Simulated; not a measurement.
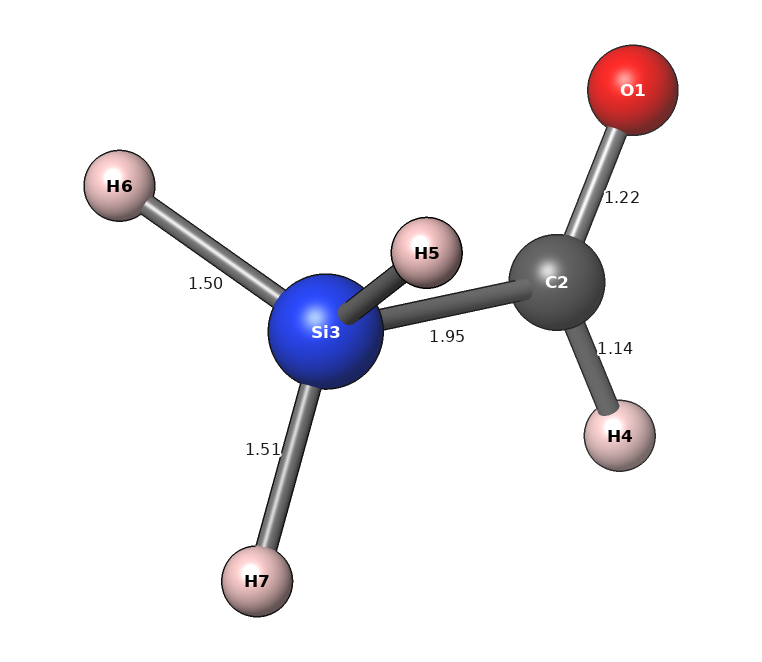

The numbers beside the sticks are distances in Å. Sticks don't show bond order. The computed structure is the end point of a PBE-D4/def2-SVP optimisation. No frequency run is at hand to confirm it as a minimum.

Question: Assign a bond order to each marked bond.

Answer: O1–C2 double; C2–Si3 single; C2–H4 single; Si3–H6 single; Si3–H7 single.

Question: Give the structure as SMILES.

Answer: O=C[SiH3]

Time and hardware: the run behind this (7 atoms in its input) took 5 s of wall time on 2 threads of AMD EPYC 7B13. The host was shared, and the program was a development build.
